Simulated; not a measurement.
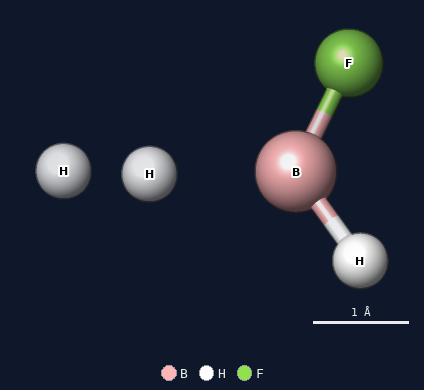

Figure 1. The starting structure (ball-and-stick view, seen at a tilt). Bond lengths as drawn: B–F 1.31 Å and B–H 1.20 Å.

BH3F: molecular dynamics (part 1 of 3)

System: BH3F, multiplicity 2.
Method: UKS PBE0/def2-mTZVP.

It belongs to a series of runs on one base structure; here: dynamics from the highest image of the converged band.

Input:
```yaml
crystal:
  periodic: [false, false, false]
  atoms:
    - { symbol: B, position_ang: [0.042711, 0.001654, -0.032661] }
    - { symbol: H, position_ang: [-0.005334, 0.00159, 1.511307] }
    - { symbol: H, position_ang: [1.053608, -0.00097, -0.679596] }
    - { symbol: F, position_ang: [-1.119788, -0.000823, -0.628587] }
    - { symbol: H, position_ang: [-0.083797, -0.001451, 2.414537] }
magnetization:
  spin_polarized: true
  initial_magnetization: 1
basis:
  gaussian: { orbitals: def2-mTZVP }
hamiltonian:
  xc: pbe0
md:
  timestep: 0.5
  n_steps: 200
  ensemble: nve
  temperature: 100.0
  initial_velocities: maxwell_boltzmann
  seed: 11710
```

Launched with:
```bash
dft run input.yaml --threads 1 --pin off --max-ram 2048MiB --backend cpu --events-out ev --progress --plain --runs-dir out
```

Log:
```
Engine: dft, x86_64-unknown-linux-gnu
Functional definition: PBE0
  parameter a = 0.25
  parameter kappa = 0.804
  parameter beta = 0.06672455060314922
  exchange = (1 - a)*pbe_x(kappa = kappa, mu = beta*pi^2/3) + a*exact_x
  correlation = pbe_c(beta = beta)
468 factors; integrals over basis functions are off by at most 7.5e-4 eV
mean field evaluation 1: about -3436.4193 eV, gradient 1.7e1 eV
mean field evaluation 2: about -3435.7479 eV, gradient 2.4e1 eV
mean field evaluation 4: about -3437.3237 eV, gradient 5.7e-1 eV
mean field evaluation 8: about -3437.3595 eV, gradient 4.3e-2 eV
mean field evaluation 16: about -3437.3595 eV, gradient 8.3e-5 eV
mean field -3437.35952327 eV, -126.3206325542 hartree, gradient 8.3e-5 eV, S^2 0.758954; 0 other end points of the search recorded, 0 dependent functions left out
the calculation of the forces begins
reference -3437.35954877 eV, -126.3206334913 hartree; 9, 8 occupied and 38, 39 virtual orbitals, 468 factors
md step     0: t =     0.00 fs  T =   100.0 K  F+E_penalty+E_count = -3437.35952327 eV  E_kin = 0.038778 eV  conserved = -3437.32074527 eV  (25 SCF iters)
these checks for a lower state are left out or cut short: starts, cluster_reference, orbital_swaps, neighbouring_geometries, increment
468 factors; integrals over basis functions are off by at most 7.5e-4 eV
mean field -3437.35904198 eV, -126.3206148671 hartree, gradient 1.5e-5 eV, S^2 0.758885; 0 other end points of the search recorded, 0 dependent functions left out
the calculation of the forces begins
reference -3437.35906754 eV, -126.3206158066 hartree; 9, 8 occupied and 38, 39 virtual orbitals, 468 factors
md step     1: t =     0.50 fs  T =    98.8 K  F+E_penalty+E_count = -3437.35904198 eV  E_kin = 0.038300 eV  conserved = -3437.32074180 eV  (27 SCF iters)
[... from here on the SCF iterations and repeated set-up lines of each step are left out, up to the last step ...]
md step     2: t =     1.00 fs  T =    95.2 K  F+E_penalty+E_count = -3437.35766722 eV  E_kin = 0.036934 eV  conserved = -3437.32073292 eV  (27 SCF iters)
md step     3: t =     1.50 fs  T =    89.8 K  F+E_penalty+E_count = -3437.35553770 eV  E_kin = 0.034818 eV  conserved = -3437.32072001 eV  (27 SCF iters)
md step     4: t =     2.00 fs  T =    82.9 K  F+E_penalty+E_count = -3437.35285631 eV  E_kin = 0.032151 eV  conserved = -3437.32070490 eV  (28 SCF iters)
md step     5: t =     2.50 fs  T =    75.2 K  F+E_penalty+E_count = -3437.34986129 eV  E_kin = 0.029172 eV  conserved = -3437.32068952 eV  (27 SCF iters)
md step     6: t =     3.00 fs  T =    67.4 K  F+E_penalty+E_count = -3437.34679540 eV  E_kin = 0.026120 eV  conserved = -3437.32067558 eV  (28 SCF iters)
md step     7: t =     3.50 fs  T =    59.9 K  F+E_penalty+E_count = -3437.34387831 eV  E_kin = 0.023214 eV  conserved = -3437.32066445 eV  (27 SCF iters)
md step     8: t =     4.00 fs  T =    53.2 K  F+E_penalty+E_count = -3437.34128570 eV  E_kin = 0.020629 eV  conserved = -3437.32065679 eV  (27 SCF iters)
md step     9: t =     4.50 fs  T =    47.7 K  F+E_penalty+E_count = -3437.33913796 eV  E_kin = 0.018485 eV  conserved = -3437.32065271 eV  (28 SCF iters)
md step    10: t =     5.00 fs  T =    43.4 K  F+E_penalty+E_count = -3437.33749919 eV  E_kin = 0.016848 eV  conserved = -3437.32065160 eV  (28 SCF iters)
md step    11: t =     5.50 fs  T =    40.6 K  F+E_penalty+E_count = -3437.33638620 eV  E_kin = 0.015734 eV  conserved = -3437.32065244 eV  (28 SCF iters)
md step    12: t =     6.00 fs  T =    39.0 K  F+E_penalty+E_count = -3437.33578506 eV  E_kin = 0.015131 eV  conserved = -3437.32065392 eV  (27 SCF iters)
md step    13: t =     6.50 fs  T =    38.7 K  F+E_penalty+E_count = -3437.33567180 eV  E_kin = 0.015017 eV  conserved = -3437.32065477 eV  (28 SCF iters)
md step    14: t =     7.00 fs  T =    39.7 K  F+E_penalty+E_count = -3437.33603253 eV  E_kin = 0.015378 eV  conserved = -3437.32065406 eV  (26 SCF iters)
md step    15: t =     7.50 fs  T =    41.8 K  F+E_penalty+E_count = -3437.33687802 eV  E_kin = 0.016227 eV  conserved = -3437.32065147 eV  (28 SCF iters)
md step    16: t =     8.00 fs  T =    45.4 K  F+E_penalty+E_count = -3437.33824840 eV  E_kin = 0.017601 eV  conserved = -3437.32064746 eV  (28 SCF iters)
md step    17: t =     8.50 fs  T =    50.4 K  F+E_penalty+E_count = -3437.34020613 eV  E_kin = 0.019563 eV  conserved = -3437.32064316 eV  (27 SCF iters)
md step    18: t =     9.00 fs  T =    57.2 K  F+E_penalty+E_count = -3437.34281807 eV  E_kin = 0.022178 eV  conserved = -3437.32064014 eV  (28 SCF iters)
md step    19: t =     9.50 fs  T =    65.7 K  F+E_penalty+E_count = -3437.34613107 eV  E_kin = 0.025491 eV  conserved = -3437.32063995 eV  (28 SCF iters)
md step    20: t =    10.00 fs  T =    76.1 K  F+E_penalty+E_count = -3437.35014801 eV  E_kin = 0.029504 eV  conserved = -3437.32064366 eV  (27 SCF iters)
md step    21: t =    10.50 fs  T =    88.1 K  F+E_penalty+E_count = -3437.35481145 eV  E_kin = 0.034160 eV  conserved = -3437.32065151 eV  (27 SCF iters)
md step    22: t =    11.00 fs  T =   101.4 K  F+E_penalty+E_count = -3437.36000019 eV  E_kin = 0.039337 eV  conserved = -3437.32066281 eV  (28 SCF iters)
md step    23: t =    11.50 fs  T =   115.7 K  F+E_penalty+E_count = -3437.36554028 eV  E_kin = 0.044864 eV  conserved = -3437.32067614 eV  (27 SCF iters)
md step    24: t =    12.00 fs  T =   130.3 K  F+E_penalty+E_count = -3437.37122752 eV  E_kin = 0.050538 eV  conserved = -3437.32068972 eV  (27 SCF iters)
md step    25: t =    12.50 fs  T =   144.8 K  F+E_penalty+E_count = -3437.37685593 eV  E_kin = 0.056154 eV  conserved = -3437.32070180 eV  (27 SCF iters)
md step    26: t =    13.00 fs  T =   158.7 K  F+E_penalty+E_count = -3437.38224555 eV  E_kin = 0.061535 eV  conserved = -3437.32071104 eV  (28 SCF iters)
md step    27: t =    13.50 fs  T =   171.6 K  F+E_penalty+E_count = -3437.38726496 eV  E_kin = 0.066548 eV  conserved = -3437.32071647 eV  (28 SCF iters)
md step    28: t =    14.00 fs  T =   183.4 K  F+E_penalty+E_count = -3437.39184675 eV  E_kin = 0.071129 eV  conserved = -3437.32071751 eV  (27 SCF iters)
md step    29: t =    14.50 fs  T =   194.1 K  F+E_penalty+E_count = -3437.39599653 eV  E_kin = 0.075283 eV  conserved = -3437.32071386 eV  (27 SCF iters)
md step    30: t =    15.00 fs  T =   204.0 K  F+E_penalty+E_count = -3437.39979654 eV  E_kin = 0.079091 eV  conserved = -3437.32070555 eV  (26 SCF iters)
md step    31: t =    15.50 fs  T =   213.3 K  F+E_penalty+E_count = -3437.40340286 eV  E_kin = 0.082710 eV  conserved = -3437.32069326 eV  (27 SCF iters)
md step    32: t =    16.00 fs  T =   222.7 K  F+E_penalty+E_count = -3437.40703202 eV  E_kin = 0.086353 eV  conserved = -3437.32067864 eV  (26 SCF iters)
md step    33: t =    16.50 fs  T =   232.8 K  F+E_penalty+E_count = -3437.41093199 eV  E_kin = 0.090267 eV  conserved = -3437.32066462 eV  (27 SCF iters)
md step    34: t =    17.00 fs  T =   244.2 K  F+E_penalty+E_count = -3437.41533561 eV  E_kin = 0.094681 eV  conserved = -3437.32065472 eV  (26 SCF iters)
md step    35: t =    17.50 fs  T =   257.2 K  F+E_penalty+E_count = -3437.42040547 eV  E_kin = 0.099754 eV  conserved = -3437.32065196 eV  (27 SCF iters)
md step    36: t =    18.00 fs  T =   272.1 K  F+E_penalty+E_count = -3437.42618888 eV  E_kin = 0.105532 eV  conserved = -3437.32065726 eV  (27 SCF iters)
md step    37: t =    18.50 fs  T =   288.7 K  F+E_penalty+E_count = -3437.43260536 eV  E_kin = 0.111937 eV  conserved = -3437.32066866 eV  (26 SCF iters)
md step    38: t =    19.00 fs  T =   306.4 K  F+E_penalty+E_count = -3437.43947889 eV  E_kin = 0.118797 eV  conserved = -3437.32068172 eV  (27 SCF iters)
md step    39: t =    19.50 fs  T =   324.7 K  F+E_penalty+E_count = -3437.44660742 eV  E_kin = 0.125916 eV  conserved = -3437.32069134 eV  (28 SCF iters)
md step    40: t =    20.00 fs  T =   343.4 K  F+E_penalty+E_count = -3437.45384223 eV  E_kin = 0.133148 eV  conserved = -3437.32069390 eV  (26 SCF iters)
md step    41: t =    20.50 fs  T =   362.2 K  F+E_penalty+E_count = -3437.46114363 eV  E_kin = 0.140455 eV  conserved = -3437.32068890 eV  (26 SCF iters)
md step    42: t =    21.00 fs  T =   381.4 K  F+E_penalty+E_count = -3437.46858859 eV  E_kin = 0.147909 eV  conserved = -3437.32067922 eV  (26 SCF iters)
md step    43: t =    21.50 fs  T =   401.4 K  F+E_penalty+E_count = -3437.47632601 eV  E_kin = 0.155656 eV  conserved = -3437.32067013 eV  (26 SCF iters)
md step    44: t =    22.00 fs  T =   422.5 K  F+E_penalty+E_count = -3437.48449547 eV  E_kin = 0.163828 eV  conserved = -3437.32066728 eV  (26 SCF iters)
md step    45: t =    22.50 fs  T =   444.8 K  F+E_penalty+E_count = -3437.49314047 eV  E_kin = 0.172466 eV  conserved = -3437.32067446 eV  (26 SCF iters)
md step    46: t =    23.00 fs  T =   467.9 K  F+E_penalty+E_count = -3437.50215184 eV  E_kin = 0.181460 eV  conserved = -3437.32069166 eV  (26 SCF iters)
md step    47: t =    23.50 fs  T =   491.4 K  F+E_penalty+E_count = -3437.51127080 eV  E_kin = 0.190557 eV  conserved = -3437.32071424 eV  (26 SCF iters)
md step    48: t =    24.00 fs  T =   514.3 K  F+E_penalty+E_count = -3437.52016213 eV  E_kin = 0.199428 eV  conserved = -3437.32073428 eV  (26 SCF iters)
md step    49: t =    24.50 fs  T =   535.8 K  F+E_penalty+E_count = -3437.52853572 eV  E_kin = 0.207792 eV  conserved = -3437.32074406 eV  (26 SCF iters)
md step    50: t =    25.00 fs  T =   555.8 K  F+E_penalty+E_count = -3437.53626200 eV  E_kin = 0.215521 eV  conserved = -3437.32074053 eV  (26 SCF iters)
md step    51: t =    25.50 fs  T =   574.3 K  F+E_penalty+E_count = -3437.54341391 eV  E_kin = 0.222686 eV  conserved = -3437.32072801 eV  (26 SCF iters)
md step    52: t =    26.00 fs  T =   591.8 K  F+E_penalty+E_count = -3437.55019681 eV  E_kin = 0.229480 eV  conserved = -3437.32071633 eV  (26 SCF iters)
md step    53: t =    26.50 fs  T =   608.8 K  F+E_penalty+E_count = -3437.55679883 eV  E_kin = 0.236085 eV  conserved = -3437.32071431 eV  (26 SCF iters)
md step    54: t =    27.00 fs  T =   625.4 K  F+E_penalty+E_count = -3437.56325870 eV  E_kin = 0.242536 eV  conserved = -3437.32072319 eV  (26 SCF iters)
md step    55: t =    27.50 fs  T =   641.4 K  F+E_penalty+E_count = -3437.56944845 eV  E_kin = 0.248713 eV  conserved = -3437.32073545 eV  (26 SCF iters)
md step    56: t =    28.00 fs  T =   656.2 K  F+E_penalty+E_count = -3437.57518767 eV  E_kin = 0.254447 eV  conserved = -3437.32074031 eV  (25 SCF iters)
md step    57: t =    28.50 fs  T =   669.6 K  F+E_penalty+E_count = -3437.58040792 eV  E_kin = 0.259677 eV  conserved = -3437.32073124 eV  (25 SCF iters)
md step    58: t =    29.00 fs  T =   682.2 K  F+E_penalty+E_count = -3437.58525223 eV  E_kin = 0.264542 eV  conserved = -3437.32071035 eV  (25 SCF iters)
md step    59: t =    29.50 fs  T =   694.6 K  F+E_penalty+E_count = -3437.59004283 eV  E_kin = 0.269356 eV  conserved = -3437.32068703 eV  (26 SCF iters)
md step    60: t =    30.00 fs  T =   707.8 K  F+E_penalty+E_count = -3437.59513641 eV  E_kin = 0.274464 eV  conserved = -3437.32067270 eV  (25 SCF iters)
md step    61: t =    30.50 fs  T =   722.2 K  F+E_penalty+E_count = -3437.60074714 eV  E_kin = 0.280072 eV  conserved = -3437.32067489 eV  (27 SCF iters)
md step    62: t =    31.00 fs  T =   737.9 K  F+E_penalty+E_count = -3437.60682941 eV  E_kin = 0.286136 eV  conserved = -3437.32069342 eV  (25 SCF iters)
md step    63: t =    31.50 fs  T =   753.9 K  F+E_penalty+E_count = -3437.61308200 eV  E_kin = 0.292362 eV  conserved = -3437.32071984 eV  (25 SCF iters)
md step    64: t =    32.00 fs  T =   769.4 K  F+E_penalty+E_count = -3437.61908076 eV  E_kin = 0.298340 eV  conserved = -3437.32074096 eV  (25 SCF iters)
md step    65: t =    32.50 fs  T =   783.3 K  F+E_penalty+E_count = -3437.62448333 eV  E_kin = 0.303738 eV  conserved = -3437.32074549 eV  (24 SCF iters)
md step    66: t =    33.00 fs  T =   795.5 K  F+E_penalty+E_count = -3437.62920035 eV  E_kin = 0.308469 eV  conserved = -3437.32073136 eV  (25 SCF iters)
md step    67: t =    33.50 fs  T =   806.4 K  F+E_penalty+E_count = -3437.63342455 eV  E_kin = 0.312716 eV  conserved = -3437.32070821 eV  (25 SCF iters)
md step    68: t =    34.00 fs  T =   816.9 K  F+E_penalty+E_count = -3437.63748211 eV  E_kin = 0.316790 eV  conserved = -3437.32069198 eV  (25 SCF iters)
md step    69: t =    34.50 fs  T =   827.5 K  F+E_penalty+E_count = -3437.64159191 eV  E_kin = 0.320898 eV  conserved = -3437.32069382 eV  (25 SCF iters)
md step    70: t =    35.00 fs  T =   838.1 K  F+E_penalty+E_count = -3437.64569928 eV  E_kin = 0.324987 eV  conserved = -3437.32071184 eV  (25 SCF iters)
md step    71: t =    35.50 fs  T =   847.8 K  F+E_penalty+E_count = -3437.64950595 eV  E_kin = 0.328773 eV  conserved = -3437.32073295 eV  (25 SCF iters)
md step    72: t =    36.00 fs  T =   856.0 K  F+E_penalty+E_count = -3437.65266888 eV  E_kin = 0.331926 eV  conserved = -3437.32074298 eV  (25 SCF iters)
md step    73: t =    36.50 fs  T =   862.0 K  F+E_penalty+E_count = -3437.65501729 eV  E_kin = 0.334281 eV  conserved = -3437.32073641 eV  (25 SCF iters)
md step    74: t =    37.00 fs  T =   866.3 K  F+E_penalty+E_count = -3437.65663975 eV  E_kin = 0.335921 eV  conserved = -3437.32071883 eV  (25 SCF iters)
md step    75: t =    37.50 fs  T =   869.3 K  F+E_penalty+E_count = -3437.65780044 eV  E_kin = 0.337098 eV  conserved = -3437.32070218 eV  (25 SCF iters)
md step    76: t =    38.00 fs  T =   871.8 K  F+E_penalty+E_count = -3437.65875556 eV  E_kin = 0.338059 eV  conserved = -3437.32069704 eV  (25 SCF iters)
md step    77: t =    38.50 fs  T =   873.9 K  F+E_penalty+E_count = -3437.65958775 eV  E_kin = 0.338881 eV  conserved = -3437.32070671 eV  (26 SCF iters)
md step    78: t =    39.00 fs  T =   875.3 K  F+E_penalty+E_count = -3437.66015414 eV  E_kin = 0.339429 eV  conserved = -3437.32072513 eV  (26 SCF iters)
md step    79: t =    39.50 fs  T =   875.3 K  F+E_penalty+E_count = -3437.66018033 eV  E_kin = 0.339441 eV  conserved = -3437.32073958 eV  (26 SCF iters)
md step    80: t =    40.00 fs  T =   873.5 K  F+E_penalty+E_count = -3437.65945752 eV  E_kin = 0.338720 eV  conserved = -3437.32073737 eV  (25 SCF iters)
md step    81: t =    40.50 fs  T =   869.9 K  F+E_penalty+E_count = -3437.65803577 eV  E_kin = 0.337322 eV  conserved = -3437.32071411 eV  (25 SCF iters)
md step    82: t =    41.00 fs  T =   865.5 K  F+E_penalty+E_count = -3437.65628712 eV  E_kin = 0.335609 eV  conserved = -3437.32067846 eV  (25 SCF iters)
md step    83: t =    41.50 fs  T =   861.6 K  F+E_penalty+E_count = -3437.65476940 eV  E_kin = 0.334121 eV  conserved = -3437.32064836 eV  (27 SCF iters)
md step    84: t =    42.00 fs  T =   859.5 K  F+E_penalty+E_count = -3437.65395137 eV  E_kin = 0.333312 eV  conserved = -3437.32063952 eV  (25 SCF iters)
md step    85: t =    42.50 fs  T =   859.6 K  F+E_penalty+E_count = -3437.65397481 eV  E_kin = 0.333321 eV  conserved = -3437.32065415 eV  (26 SCF iters)
md step    86: t =    43.00 fs  T =   861.2 K  F+E_penalty+E_count = -3437.65462094 eV  E_kin = 0.333941 eV  conserved = -3437.32067973 eV  (25 SCF iters)
md step    87: t =    43.50 fs  T =   863.4 K  F+E_penalty+E_count = -3437.65549882 eV  E_kin = 0.334800 eV  conserved = -3437.32069890 eV  (25 SCF iters)
md step    88: t =    44.00 fs  T =   865.5 K  F+E_penalty+E_count = -3437.65630929 eV  E_kin = 0.335608 eV  conserved = -3437.32070169 eV  (25 SCF iters)
md step    89: t =    44.50 fs  T =   867.3 K  F+E_penalty+E_count = -3437.65700001 eV  E_kin = 0.336309 eV  conserved = -3437.32069074 eV  (25 SCF iters)
md step    90: t =    45.00 fs  T =   869.2 K  F+E_penalty+E_count = -3437.65772866 eV  E_kin = 0.337051 eV  conserved = -3437.32067766 eV  (26 SCF iters)
md step    91: t =    45.50 fs  T =   871.7 K  F+E_penalty+E_count = -3437.65868635 eV  E_kin = 0.338012 eV  conserved = -3437.32067472 eV  (26 SCF iters)
md step    92: t =    46.00 fs  T =   874.8 K  F+E_penalty+E_count = -3437.65990734 eV  E_kin = 0.339220 eV  conserved = -3437.32068765 eV  (25 SCF iters)
md step    93: t =    46.50 fs  T =   878.0 K  F+E_penalty+E_count = -3437.66118027 eV  E_kin = 0.340468 eV  conserved = -3437.32071234 eV  (26 SCF iters)
md step    94: t =    47.00 fs  T =   880.3 K  F+E_penalty+E_count = -3437.66211335 eV  E_kin = 0.341377 eV  conserved = -3437.32073666 eV  (26 SCF iters)
md step    95: t =    47.50 fs  T =   880.9 K  F+E_penalty+E_count = -3437.66232387 eV  E_kin = 0.341577 eV  conserved = -3437.32074693 eV  (25 SCF iters)
md step    96: t =    48.00 fs  T =   879.1 K  F+E_penalty+E_count = -3437.66165008 eV  E_kin = 0.340914 eV  conserved = -3437.32073642 eV  (25 SCF iters)
md step    97: t =    48.50 fs  T =   875.6 K  F+E_penalty+E_count = -3437.66025267 eV  E_kin = 0.339541 eV  conserved = -3437.32071128 eV  (25 SCF iters)
md step    98: t =    49.00 fs  T =   871.2 K  F+E_penalty+E_count = -3437.65851895 eV  E_kin = 0.337831 eV  conserved = -3437.32068819 eV  (25 SCF iters)
md step    99: t =    49.50 fs  T =   866.8 K  F+E_penalty+E_count = -3437.65680851 eV  E_kin = 0.336125 eV  conserved = -3437.32068341 eV  (25 SCF iters)
md step   100: t =    50.00 fs  T =   862.6 K  F+E_penalty+E_count = -3437.65520824 eV  E_kin = 0.334508 eV  conserved = -3437.32070044 eV  (25 SCF iters)
md step   101: t =    50.50 fs  T =   858.1 K  F+E_penalty+E_count = -3437.65347963 eV  E_kin = 0.332753 eV  conserved = -3437.32072701 eV  (25 SCF iters)
md step   102: t =    51.00 fs  T =   852.3 K  F+E_penalty+E_count = -3437.65124251 eV  E_kin = 0.330498 eV  conserved = -3437.32074425 eV  (25 SCF iters)
md step   103: t =    51.50 fs  T =   844.6 K  F+E_penalty+E_count = -3437.64825975 eV  E_kin = 0.327520 eV  conserved = -3437.32073995 eV  (25 SCF iters)
md step   104: t =    52.00 fs  T =   835.3 K  F+E_penalty+E_count = -3437.64462408 eV  E_kin = 0.323909 eV  conserved = -3437.32071552 eV  (25 SCF iters)
md step   105: t =    52.50 fs  T =   825.4 K  F+E_penalty+E_count = -3437.64073782 eV  E_kin = 0.320054 eV  conserved = -3437.32068347 eV  (27 SCF iters)
md step   106: t =    53.00 fs  T =   816.1 K  F+E_penalty+E_count = -3437.63712111 eV  E_kin = 0.316462 eV  conserved = -3437.32065893 eV  (25 SCF iters)
md step   107: t =    53.50 fs  T =   808.5 K  F+E_penalty+E_count = -3437.63417608 eV  E_kin = 0.313525 eV  conserved = -3437.32065150 eV  (25 SCF iters)
md step   108: t =    54.00 fs  T =   803.0 K  F+E_penalty+E_count = -3437.63203721 eV  E_kin = 0.311377 eV  conserved = -3437.32066056 eV  (25 SCF iters)
```

The PBE0/def2-mTZVP dynamics run behind this (5 atoms in its input) took 2.6 min of wall time on one thread of AMD EPYC 7R43 (Zen 3), with a peak memory of 0.12 GiB. The host was shared with other jobs. The program was a development build.
